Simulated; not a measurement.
CH$_{3}$FOS: several calculations on one system

Part 1: Relaxation

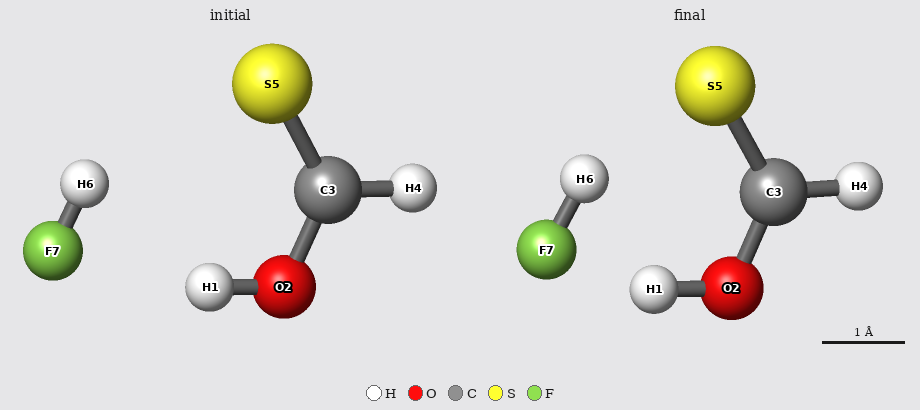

The structure of CH3FOS before (left) and after (right) a relaxation, at one scale.

A ball-and-stick model, seen at a tilt.

The run was meant to prepare an end point of a later path (reaction) calculation, from a guessed geometry; whether the relaxed structure still is that end point isn't judged here.

Level of theory: RKS PBE-D4/def2-SVP. (no spin polarisation; force threshold 0.03 eV/Å; at most 50 steps)

### What changed between the two?

The largest move after the best rigid fit is that of H6, 0.52 Å. By element the largest moves are H 0.52 Å, F 0.44 Å, S 0.22 Å, C 0.19 Å, O 0.16 Å. Near-neighbour distances that change, for instance: S5–H6 2.651 → 1.983 Å, H6–F7 0.922 → 0.995 Å, H1–O2 0.981 → 1.021 Å, C3–S5 1.644 → 1.662 Å. After 8 accepted moves (9 points after the start) the energy has fallen by 30.6 kJ/mol. The largest force component goes from 1.2 to 0.026 eV/Å. The line search rejected the trial step at point 4 of the run, counted from 0. The run took 11 s on 2 threads of Intel(R) Xeon(R) CPU @ 2.80GHz (Skylake/Cascade Lake), on a shared host, peak memory 0.18 GiB.

Part 2: Relaxation

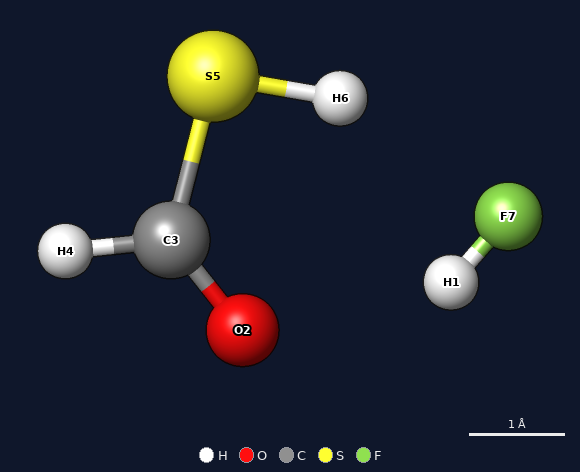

Starting structure of CH₃FOS. The picture is a ball-and-stick view, seen face on.

The run was meant to prepare an end point of a later path (reaction) calculation, from a guessed geometry; whether the relaxed structure still is that end point isn't judged here.

Level of theory: RKS PBE-D4/def2-SVP.

The input:
```yaml
crystal:
  periodic: [false, false, false]
  atoms:
    - { symbol: H, position_ang: [-1.53651, 0.896275, 0.688799] }
    - { symbol: O, position_ang: [-0.290994, 0.523585, -1.159305] }
    - { symbol: C, position_ang: [0.675415, -0.198955, -1.007174] }
    - { symbol: H, position_ang: [1.375164, -0.461276, -1.849356] }
    - { symbol: S, position_ang: [1.204561, -0.986102, 0.497106] }
    - { symbol: H, position_ang: [0.186065, -0.473945, 1.245905] }
    - { symbol: F, position_ang: [-1.613702, 0.700418, 1.583924] }
basis:
  gaussian: { orbitals: def2-SVP }
hamiltonian:
  xc: pbe
  dispersion: d4
relax:
  f_tol: 0.03
  max_steps: 50
output:
  orbitals: {}
```

Launched with:
```bash
dft run input.yaml --threads 2 --pin off --max-ram 3072MiB --backend cpu --events-out ev --progress --plain --runs-dir out
```

Predict the outcome.

Answer. The largest move after the best rigid fit is that of H1, 0.49 Å. Largest moves by element: H 0.49 Å, F 0.34 Å, O 0.23 Å, C 0.17 Å, S 0.11 Å. Among the contacts that change: H1–F7 0.920 → 0.976 Å, S5–H6 1.364 → 1.390 Å, C3–S5 1.778 → 1.756 Å, O2–C3 1.216 → 1.230 Å. Among the angles between lasting bonds that change: C3–S5–H6 94.4° → 91.8°, H4–C3–S5 110.2° → 112.4°. The energy falls by 5.24 kcal/mol in 7 accepted moves (9 points after the start). The largest force component goes from 1.4 to 0.02 eV/Å. The line search rejected the trial steps at points 3, 8 of the run, counted from 0.

Step by step:

```csv
step,"E − E(0), kcal/mol","largest force component, eV/Å",note
0,0.00,1.4055,
1,-2.87,0.7146,
2,-4.59,0.4843,
3,1.06,2.1104,rejected
4,-5.02,0.3073,
5,-5.19,0.2079,
6,-5.22,0.2092,
7,-5.24,0.1189,
8,-5.23,0.0740,rejected
9,-5.24,0.0196,
```

Final geometry:

```xyz
7

H    -1.1781    0.7204    0.4067
O    -0.4287    0.5732   -0.9849
C     0.5601   -0.1521   -0.8877
H     1.2098   -0.3642   -1.7752
S     1.1323   -0.9532    0.5669
H     0.0889   -0.4271    1.3204
F    -1.3843    0.6030    1.3537
```

The end point in the same view:

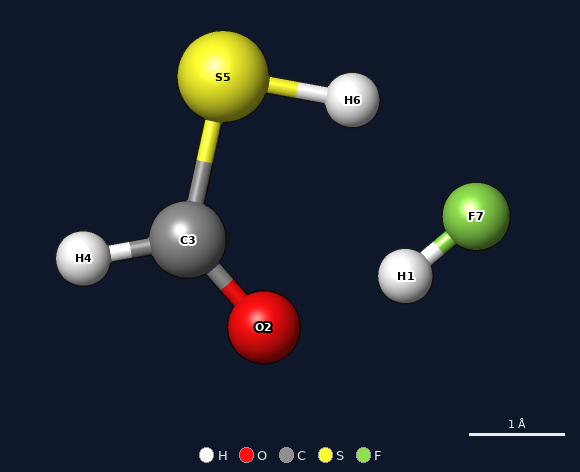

Part 3: Path

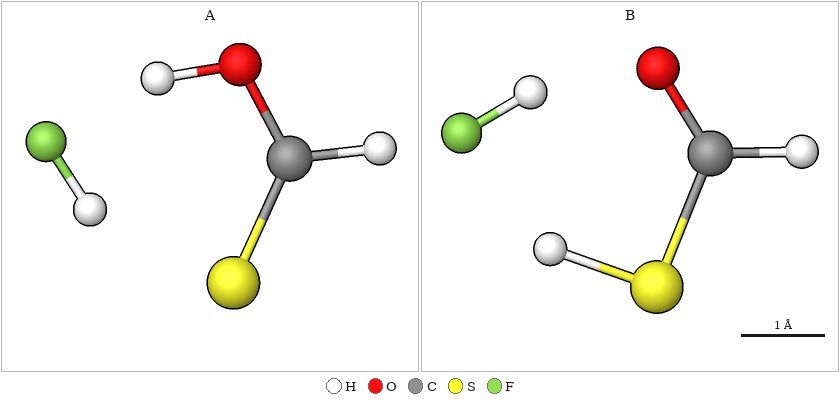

The two relaxed end points of a path for CH3FOS. A ball-and-stick model, seen at a tilt.

These are results of RKS PBE-D4/def2-SVP, not measurements.

Run with 5 movable images; climbing image; force threshold 0.05 eV/Å; iteration limit 60.

Start:
```xyz
7

H    -0.9078    0.6348    0.0116
O    -0.4740    0.5824   -0.9111
C     0.5850   -0.1827   -0.8352
H     1.0986   -0.2756   -1.8146
S     1.1815   -0.9682    0.5026
H    -0.3331   -0.1790    1.5098
F    -1.1502    0.3882    1.5368
```

End:
```xyz
7

H    -1.1789    0.7188    0.4072
O    -0.4304    0.5719   -0.9849
C     0.5595   -0.1519   -0.8881
H     1.2088   -0.3636   -1.7760
S     1.1343   -0.9511    0.5666
H     0.0907   -0.4261    1.3207
F    -1.3840    0.6018    1.3545
```

Q: What barrier does the band find between them, and by what path?

A: The highest point, image 3, lies 4.58 kcal/mol above the start and 4.06 kcal/mol above the end; the end is at +0.52 kcal/mol relative to the start. Breaking: H1–O2 (1.02 → 1.21 at the top → 1.59 Å), H6–F7 (1.00 → 1.27 at the top → 1.80 Å). Forming: H1–F7 (1.56 → 1.17 at the top → 0.98 Å), S5–H6 (1.98 → 1.57 at the top → 1.39 Å). The band is converged. At the top, the vibrational analysis gives one imaginary mode (1044i cm⁻¹), as a transition state must have.

Energies of the converged images:

| image | path (Å) | E (kcal/mol) |
| --- | --- | --- |
| 0 | 0.00 | 0.00 |
| 1 | 0.16 | 0.62 |
| 2 | 0.32 | 2.92 |
| 3 | 0.47 | 4.58 |
| 4 | 0.65 | 2.97 |
| 5 | 0.83 | 1.10 |
| 6 | 1.00 | 0.52 |

The geometry at the top of the path:

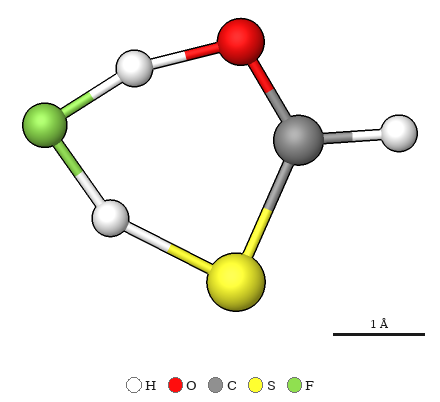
